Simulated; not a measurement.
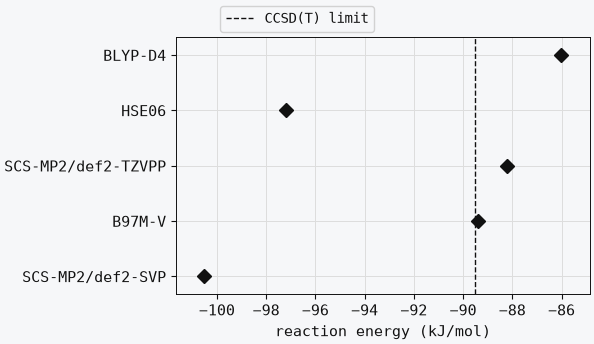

Electronic reaction energy of AlNH₄O₂ ([NH2][Al]([OH])[OH]) + BHSeClF (FB(Cl)[SeH]) → AlH₃SeO₂ ([OH][Al]([OH])[SeH]) + BNH₂ClF (NB(F)Cl) (SMILES in brackets) at several levels (functionals in def2-TZVPP unless a basis is named), isolated molecules at PBE0-D4 triple-zeta geometries, minima by their frequencies, no zero-point or thermal terms. The line is frozen-core CCSD(T) at the basis limit (MP2 extrapolated from triple and quadruple zeta, plus CCSD(T) less MP2 in a smaller set). No dispersion term is added to HSE06. The distance of SCS-MP2/def2-TZVPP and SCS-MP2/def2-SVP to the limit includes basis error.

**What range do the values span, the line included?**

From −100.5 kJ/mol (SCS-MP2/def2-SVP) to −86.0 kJ/mol (BLYP-D4).

**What do zero-point energy and temperature add?**

Zero-point change 3.9 kJ/mol; at 298.15 K and 1 bar the CCSD(T) limit plus thermal terms gives an enthalpy of reaction of −85.8 and a free energy of −86.3 kJ/mol (harmonic PBE0-D4 modes, ideal gas).

Note: no scalar relativity up to krypton; outer-core shells are correlated without core-valence functions, which makes the correlated values less sure.
